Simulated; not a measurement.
# TiO2 monolayer (2H): a soft mode frozen in, part 3 of 3

Wanted: the energy along a soft mode of TiO2 monolayer (2H) and the structure at the end.

DFT LDA, scalar-relativistic, plane waves, PAW.

So far. Step 4 (The mode frozen in, largest atomic shift 0.22 Å): The energy, extrapolated to zero smearing, is -35.22 meV/atom against the undistorted cell. Step 5 (Energy along the mode, all amplitudes (two of the runs …): The lowest of the steps tried is at 0.22 Å, 35.2 meV/atom below the parent; the bottom of the well need not coincide with a step.

## Step 7: Modes of the new phase

A relaxed structure may still be a saddle point, so its zone-centre modes are computed. The response to a homogeneous field gives the Born charges and the dielectric tensor, and its change with displacement the Raman tensors.

input.yaml reads:

```yaml
crystal:
  lattice:
    - [2.9343326065, 0.0, 0.0]
    - [-1.4671663033, 2.5412046412, 0.0]
    - [0.0, 0.0, 28.7]
  atoms:
    - { symbol: Ti, position: [0.2222210331, 0.4444420662, 0.348431567] }
    - { symbol: O, position: [0.5555556536, 0.1111113072, 0.3815761183] }
    - { symbol: O, position: [0.88888998, 0.77777996, 0.3152884819] }
  periodic: [true, true, false]
kpoints:
  mp_grid: { grid: [12, 12, 1] }
hamiltonian:
  xc: lda
scf:
  occupations: { method: fixed }
output:
  eigenvalues: true
phonons:
  method: dfpt
  dielectric: true
  raman: true
```

The run is started by

```sh
dft run input.yaml --threads 8 --pin off --max-ram 14336MiB --backend cpu --events-out ev --progress --plain --runs-dir out
```

Numbers of over 12 decimals in the logs are rounded to 6 here.

The log of the run:

```text
Warning: the atoms were moved onto the symmetric positions of the space group found under crystal.symmetry.tolerance 1.0e-5 (fractional; no operation is sought that the atoms, as they stand in a round, miss by more than twice it, and no atom is moved by as much as it), and the run uses the moved positions. Before a round's move an operation carried an atom to 3.05e-5 Å from where it should land, the largest such dist [...]
[...]
Crystal: 3 atoms, lattice volume = 214.008 Å³
Basis set: ecut = 420 eV, 4127 PW (Γ), exchange–correlation on 48×48×384 points (8 copies of the dense FFT grid, shifted against one another)
Bands: 16, of which v1, the nominal top of the filled ones, is band 12 counted from 1 (11 counted from 0)
Symmetry: 12 space group operations
k-points: 43 of 144 (irreducible under 2 space group operations, time reversal used)
[...]
SCF iter   1: F=—  HF=-3564.687791 eV  |F-HF|=—  |Δ(HF+E_count)|=         —  Δρ=8.60e-3  dr2=1.53e-1  ethr=1.77e-3  ⟨swp⟩=6.7  Hψ=4470  notcnv=0  defer=72
[...]
SCF iter  10: F=-3564.657730 eV  HF=-3564.657730 eV  |F-HF|=6.37e-12  |Δ(HF+E_count)|=  1.08e-10  Δρ=6.90e-8  dr2=1.63e-11  ethr=1.00e-12  ⟨swp⟩=19.8  Hψ=6400  notcnv=0
SCF 1 converged in 10 iterations: F = -3564.657730 eV  dr2 = 1.63e-11
[...]
Bands: 13, of which v1, the nominal top of the filled ones, is band 12 counted from 1 (11 counted from 0)
k-points: 171 of 648 (irreducible under 2 space group operations, time reversal used)
[...]
Eigensolver: Dense (171 Hₖ)
SCF iter   1: F=—  HF=-3564.661625 eV  |F-HF|=—  |Δ(HF+E_count)|=         —  Δρ=2.25e-4  dr2=2.35e-5  ethr=1.00e-1
[...]
SCF iter   6: F=-3564.661616 eV  HF=-3564.661616 eV  |F-HF|=6.37e-11  |Δ(HF+E_count)|=  6.18e-10  Δρ=3.24e-7  dr2=9.14e-11  ethr=1.29e-11
SCF 1 converged in 6 iterations: F = -3564.661616 eV  dr2 = 9.14e-11
[...]
SCF converged after 10 iterations
Free energy (F): -3564.657730 eV
[...]
Internal energy: -3564.657730 eV  (E = F + TS)
E sigma→0 (E₀):  -3564.657730 eV
Fermi energy:    -8.647148 eV
[...]
--- Band table (eV; the first three rows and the last of 43) ---
  k-point 0: bands = [... 8 lower, -12.4650, -9.3893, -8.7799, -8.7799, -5.8247, -5.8247, -3.9408, -1.2677]
  k-point 1: bands = [... 8 lower, -12.3854, -9.2791, -9.1044, -8.9506, -5.7147, -5.6379, -3.9702, -1.5508]
  k-point 2: bands = [... 8 lower, -12.1029, -10.0362, -9.3170, -8.8595, -5.5317, -5.2395, -4.0682, -2.0299]
  k-point 42: bands = [... 8 lower, -11.2106, -10.4866, -10.3688, -9.1735, -5.2867, -4.6064, -4.5067, -1.9375]
[...]
ASR residual: 9.421e-5 → 0.000e0 eV/Å²; symmetrization residual: 1.293e-5 eV/Å²
[...]
ASR residual per site (eV/Å²): 9.42e-5 5.06e-5 4.81e-5
  Γ frequencies (cm⁻¹): 0.00 0.00 0.00 200.39 200.39 514.59 514.59 603.78 647.02
  ε∞ (high-frequency dielectric tensor):
        1.974585     0.000000    -0.000000
        0.000000     1.974585    -0.000000
       -0.000000    -0.000000     1.104354
[...]
2.225829     0.000000    -0.000000
        0.000000     2.225829    -0.000000
       -0.000000    -0.000000     0.238332
[...]
Born effective charges Z* (e; rows j = field, columns β = displacement):
    site 0:
         6.99294    0.00000   -0.00000
         0.00000    6.99294   -0.00000
        -0.00000   -0.00000    0.69224
    site 1:
        -3.49647   -0.00000    0.00000
        -0.00000   -3.49647    0.00000
         0.00000    0.00000   -0.34612
    site 2:
        -3.49647   -0.00000    0.00000
        -0.00000   -3.49647    0.00000
         0.00000    0.00000   -0.34612
  Z* charge neutrality: 1.100e-3 e pre-enforcement
[...]
optical modes at Γ without the LO–TO term, one row a degenerate level:
      ω (cm⁻¹)  modes    IR ((D/Å)²/amu)  static Raman (Å⁴/amu)  depolarisation
        200.39      2           117.6546                 0.0000               —
        514.59      2             0.0000               187.4083           0.750
        603.78      1             0.0000                74.9288           0.097
        647.02      1             0.5765                 0.0000               —
```

It took 1.9 min on 8 threads of Intel Xeon 6975P-C (Granite Rapids), shared host; peak memory 2.8 GiB; 9.9 min of CPU time.

This step gave:

| Quantity | Value |
| --- | --- |
| sum-rule residual before enforcement | 9.42e-5 eV/Å² |
| miss of the charge sum rule | 0.001100 e |
| estimated error of the dielectric tensor | 0.004732 |
| estimated error of the Born charges | 0.02609 e |
| point group | -3m |
| highest optical mode at the zone centre (no LO-TO term) | 647.0 cm⁻¹ |
| lowest optical zone-centre mode | 200.4 cm⁻¹ |
| largest Born charge (third of the trace) | 4.893 e |

Without the LO-TO term. Patterns of degenerate modes are one choice out of their space. Modes at Γ, with each element's share of the kinetic energy:

```
mode  frequency (cm⁻¹)  symmetry  Ti %  O %
   1               0.0  acoustic    60   40
   2               0.0  acoustic    60   40
   3               0.0  acoustic    60   40
   4             200.4        Eu    40   60
   5             200.4        Eu    40   60
   6             514.6        Eg     0  100
   7             514.6        Eg     0  100
   8             603.8       A1g     0  100
   9             647.0       A2u    40   60
```

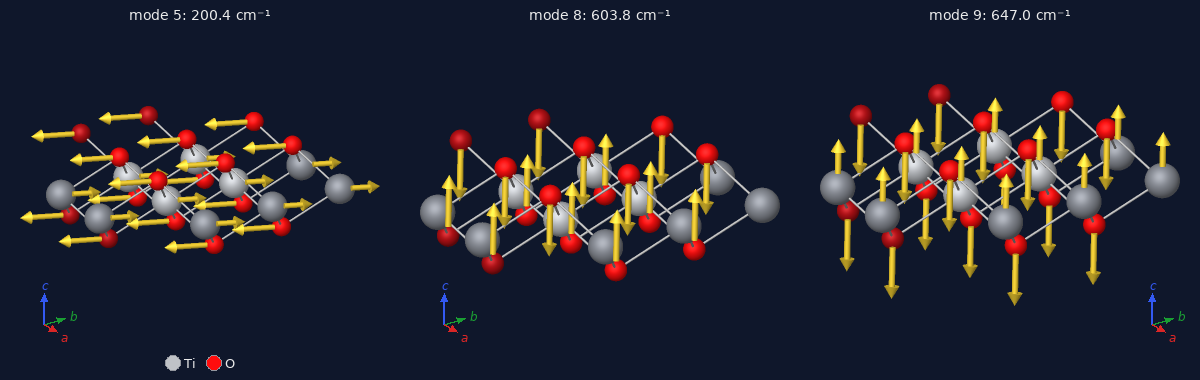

Displacement patterns of modes 5, 8 and 9 at Γ; arrows are exaggerated. 2×2×1 cells are drawn. Some periodic images of atoms are drawn too.

High-frequency dielectric tensor, averaged over the cell of height 28.7 Å or as lengthened by the program, vacuum included. Tensor:

```
       x      y      z
x  1.975      0      0
y      0  1.975      0
z      0      0  1.104
```

Born charge (rows field, columns displacement) (e), principal values of the symmetric part by kind of site:

```
atom  atoms with these values    low  middle   high   mean
 Ti1                        1   0.69    6.99   6.99   4.89
  O2                        2  -3.50   -3.50  -0.35  -2.45
```

In full for Ti1:

```
6.99 0.00 0.00
0.00 6.99 0.00
0.00 0.00 0.69
```

Transverse modes. Infrared lines, with heights relative to the strongest:

```
position (cm⁻¹)  label  relative intensity
            200     Eu                 100
            515     Eg                 0.0
            604    A1g                 0.0
            647    A2u                 0.5
```

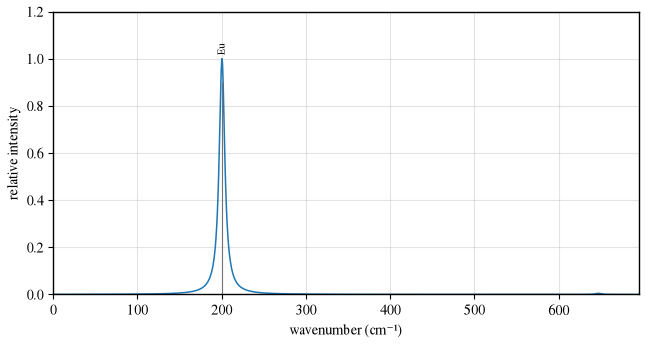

The infrared spectrum, broadened with Lorentzians of width 8 cm⁻¹; bars mark the lines.

Activity x (w_L - w)^4 (n + 1)/w, 532 nm, 300 K. Lines of the Raman spectrum (strongest = 100):

```
position (cm⁻¹)  label  relative intensity
            200     Eu                 0.0
            515     Eg                 100
            604    A1g                  32
            647    A2u                 0.0
```

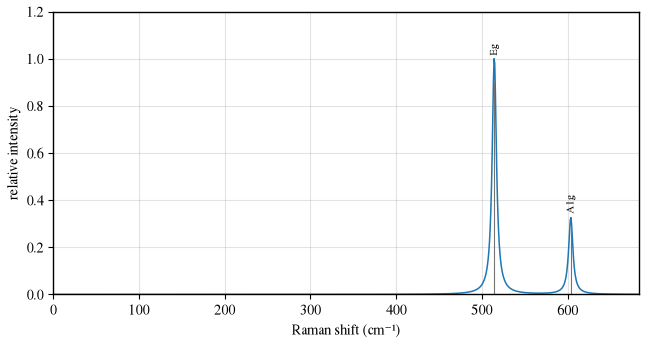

The Raman spectrum, broadened with Lorentzians of width 6 cm⁻¹; bars mark the lines.

Before it was imposed, the acoustic sum rule was missed by 9.4e-5 eV/Å² and the charge sum rule by 0.0011 e. Small misses are needed for a sound result but don't prove that mesh and cutoff are converged. The lowest optical mode is real, 200 cm⁻¹.

## Step 8: Outcome

| Item | Value |
| --- | --- |
| unstable mode of the parent | q = (0, 0, 0), 307i cm⁻¹ |
| depth at the lowest point sampled | 35.2 meV/atom |
| largest atomic shift at that point | 0.22 Å |
| space group reached (within 0.01 Å) | P-3m1 |
| energy gained over the parent (first relaxation, on the mesh of the frozen mode) | 465 meV/atom |
| area per atom, phase reached | 2.49 Å² |
| gap on the k-mesh, phase reached | 2.82 eV |
| lowest optical zone-centre mode, phase reached | 200 cm⁻¹ |
| highest optical mode at the zone centre (no LO-TO term), phase reached | 647 cm⁻¹ |

Along this mode the structure falls into P-3m1, 465 meV/atom below the parent. At the parent's cell the well is 35.22 meV/atom deep on the steps tried, with its lowest point at a shift of 0.22 Å. Relaxing atoms and cell changes the gain by +429.45 meV/atom against the lowest step (energies at zero smearing). Most of the total comes from this relaxation. The new phase has no imaginary mode at the zone centre of its cell; other wavevectors were not checked. Of the 4 patterns followed to their end from this parent, this one reaches the lowest energy. Each path keeps the symmetry of its pattern, so a lower phase may lie along a pattern not tried. In a sheet or slab the interpolated bending branch near Γ is rough, since the rotational sum rule isn't imposed. Dielectric tensors refer to the cell with its vacuum. The starting cell was built on a prototype and not taken from a measurement.

[Logs are printed without paths, hosts, clocks, repeated set-up lines and the standing remarks that a program may print on its own settings, such as how far it seeks lower states.]

[Hosts, paths, dates, database ids (printed as entryN), source tags and the programs' standing remarks are cut or masked in the printed files.]
